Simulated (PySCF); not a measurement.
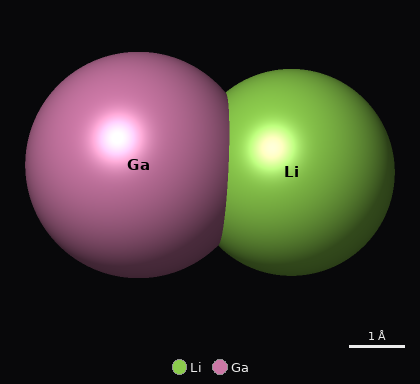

A diatomic species, drawn at its PBE/aug-cc-pVDZ-DK/X2C (UKS) bond length. State: charge −1, doublet. Singly occupied orbitals: π↑. Program: PySCF 2.14.0; spin-free X2C-1e, Gaussian nucleus.

Give the equilibrium distance, the harmonic wavenumber and the dissociation energy to ground-configuration atoms with BP86/aug-cc-pVDZ-DK/X2C (UKS); PBE/aug-cc-pVDZ-DK/X2C (UKS).

The species is GaLi⁻.

```csv
level,r_e (Å),ω_e (cm⁻¹),D_e (eV)
BP86/aug-cc-pVDZ-DK/X2C (UKS),2.834,230,1.13
PBE/aug-cc-pVDZ-DK/X2C (UKS),2.833,230,1.16
```

The determinant isn't a pure spin state (⟨S²⟩ up to 1.15).
